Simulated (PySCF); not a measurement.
## NMR shielding calculation, with input and output: C10H18O4

The run: NMR shielding calculation of C10H18O4. Method and program: GIAO wB97X-D/6-31G* NMR shielding, non-relativistic, gas phase (PySCF 2.14.0).

The geometry comes from this level: GFN2-xTB. Figures and captions count atoms from 1; the log counts them from 0 in places.

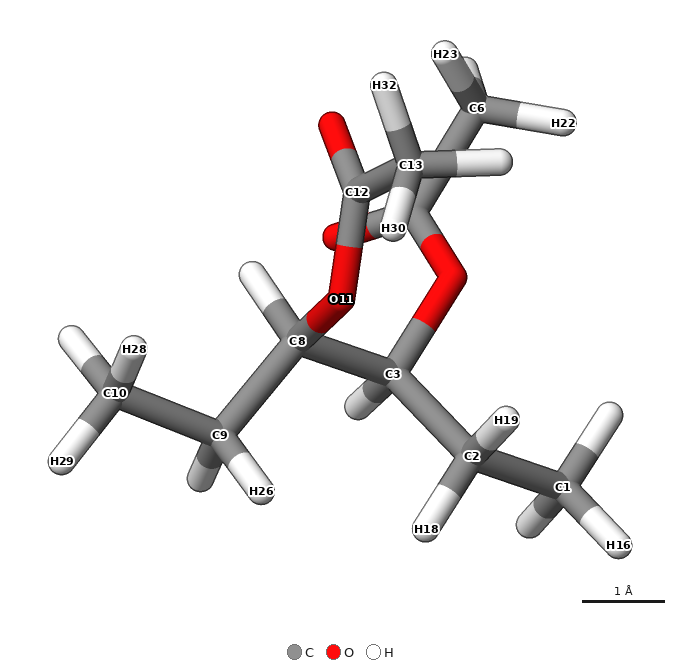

The structure as given in the input (stick view, seen at a tilt; atoms are numbered from 1 in the order of the input).

### Input
```
{"job": {"xc": "wB97X-D", "basis": "6-31G*", "grid": 1, "kind": "nmr", "pop": false}, "charge": 0, "multiplicity": 1}
C      1.858441    -2.755872     0.163972
C      0.550937    -2.032129    -0.133981
C      0.790324    -0.570513    -0.501394
O      1.404855     0.068131     0.620213
C      2.132250     1.167133     0.371067
C      2.554698     1.824793     1.652300
O      2.386868     1.559173    -0.736601
C     -0.503111     0.202236    -0.836992
C     -1.212921    -0.301675    -2.090447
C     -2.291342     0.674692    -2.545868
O     -1.406973     0.095399     0.267458
C     -1.390284     1.053724     1.196693
C     -2.334914     0.712837     2.320616
O     -0.715908     2.048341     1.145997
H      2.374789    -2.276728     0.991568
H      1.662883    -3.791715     0.429284
H      2.510660    -2.738112    -0.706439
H      0.041383    -2.518785    -0.965469
H     -0.101095    -2.065533     0.739659
H      1.469424    -0.487763    -1.360404
H      3.408085     2.471580     1.475833
H      2.778074     1.077478     2.407470
H      1.711641     2.425010     1.993112
H     -0.232727     1.260182    -0.957931
H     -0.471442    -0.431447    -2.879482
H     -1.666845    -1.269063    -1.872420
H     -1.852689     1.638377    -2.793646
H     -3.025163     0.821317    -1.756940
H     -2.801937     0.289882    -3.424927
H     -3.122035     0.055394     1.965218
H     -1.770893     0.200558     3.098090
H     -2.750251     1.624702     2.739408
```

The first line tells a small driver script what to run in PySCF; the rest is the geometry in Å.

Command:
```bash
OMP_NUM_THREADS=1 python <driver script> task.json out
```

### Output
```
final grid: 117016 points
cycle   1  E = -692.2649861919  dE =  2.593e+00  |g| = 1.307e+00  |ddm| = 5.078e+00
cycle   2  E = -692.0732900596  dE =  1.917e-01  |g| = 1.732e+00  |ddm| = 2.085e+00
cycle   3  E = -692.6025983439  dE = -5.293e-01  |g| = 1.979e-01  |ddm| = 1.240e+00
cycle   4  E = -692.6089536878  dE = -6.355e-03  |g| = 9.042e-02  |ddm| = 1.952e-01
cycle   5  E = -692.6104315706  dE = -1.478e-03  |g| = 1.647e-02  |ddm| = 6.799e-02
cycle   6  E = -692.6104958130  dE = -6.424e-05  |g| = 4.851e-03  |ddm| = 1.787e-02
cycle   7  E = -692.6105027151  dE = -6.902e-06  |g| = 1.552e-03  |ddm| = 7.060e-03
cycle   8  E = -692.6105033631  dE = -6.480e-07  |g| = 8.273e-04  |ddm| = 2.635e-03
cycle   9  E = -692.6105035101  dE = -1.470e-07  |g| = 2.783e-04  |ddm| = 9.382e-04
cycle  10  E = -692.6105035286  dE = -1.851e-08  |g| = 8.833e-05  |ddm| = 3.534e-04
cycle  11  E = -692.6105035308  dE = -2.174e-09  |g| = 2.556e-05  |ddm| = 1.237e-04
cycle  12  E = -692.6105035309  dE = -1.867e-10  |g| = 8.752e-06  |ddm| = 5.162e-05
converged SCF energy = -692.6105035309

GIAO shielding tensors (ppm)
atom      isotropic    diamagn.    paramagn.     s11        s22        s33       span
  0 C      184.685     247.449     -62.764    173.648    183.464    196.944     23.296
  1 C      174.681     250.399     -75.718    165.324    176.741    181.978     16.653
  2 C      120.618     246.454    -125.836     94.074    125.362    142.417     48.342
  3 O      144.937     405.272    -260.335     -9.192    214.239    229.765    238.957
  4 C       33.806     246.183    -212.377    -57.281     66.808     91.891    149.172
  5 C      174.559     254.641     -80.082    154.336    167.209    202.132     47.796
  6 O      -56.108     404.209    -460.317   -322.814   -170.680    325.170    647.984
  7 C      123.479     249.057    -125.578     94.777    134.413    141.247     46.470
  8 C      171.254     249.844     -78.590    161.764    169.374    182.624     20.860
  9 C      183.462     247.404     -63.943    170.505    183.194    196.686     26.180
 10 O      144.725     403.902    -259.177     -4.957    210.255    228.878    233.835
 11 C       33.850     247.056    -213.206    -55.201     65.601     91.150    146.351
 12 C      174.526     254.200     -79.674    153.228    168.601    201.748     48.519
 13 O      -41.389     405.046    -446.435   -308.096   -144.175    328.103    636.199
 14 H       31.263      31.241       0.022     25.727     31.685     36.378     10.651
 15 H       31.505      29.719       1.786     26.677     28.866     38.972     12.295
 16 H       31.787      30.642       1.145     27.443     29.840     38.078     10.635
 17 H       31.002      34.448      -3.446     24.662     32.594     35.751     11.088
 18 H       30.615      35.302      -4.687     25.309     32.027     34.507      9.197
 19 H       27.709      36.036      -8.327     26.077     28.322     28.728      2.651
 20 H       30.856      28.199       2.656     26.739     29.010     36.818     10.079
 21 H       30.803      31.293      -0.490     26.610     31.018     34.781      8.171
 22 H       30.012      31.226      -1.214     25.680     30.958     33.398      7.718
 23 H       27.002      37.547     -10.545     25.378     26.738     28.890      3.512
 24 H       31.057      33.636      -2.579     25.558     31.780     35.833     10.275
 25 H       30.887      34.278      -3.390     25.772     32.309     34.580      8.808
 26 H       31.559      30.689       0.870     27.116     30.091     37.469     10.353
 27 H       31.380      30.946       0.434     26.151     31.722     36.267     10.116
 28 H       31.467      29.289       2.178     26.576     28.695     39.130     12.555
 29 H       30.607      31.151      -0.544     26.062     31.166     34.594      8.532
 30 H       30.346      31.147      -0.802     27.255     29.398     34.383      7.128
 31 H       30.670      28.511       2.159     26.675     28.958     36.375      9.700
```

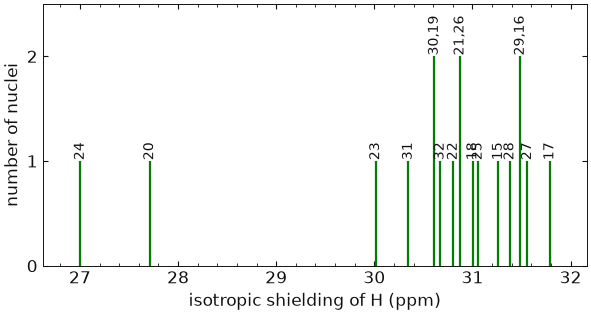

Isotropic shieldings of the hydrogen nuclei in this fixed geometry, labelled by atom number; shielding grows to the right, so chemical shift grows to the left. The least shielded is H24 (27.0 ppm), the most shielded H17 (31.8 ppm).

### Results in brief

```csv
quantity,value
outcome,converged
total energy,−692.610504 hartree
HOMO,−9.40 eV
LUMO,2.47 eV
dipole moment,3.22 D
"isotropic shielding, C",33.8 to 184.7 ppm
"isotropic shielding, O",−56.1 to 144.9 ppm
"isotropic shielding, H",27.0 to 31.8 ppm
hardware,"1 CPU thread, shared host"
wall time,68 s
peak memory,1.3 GiB
```

Hardware used: one thread of Arm Neoverse V2. The machine was shared with other jobs.
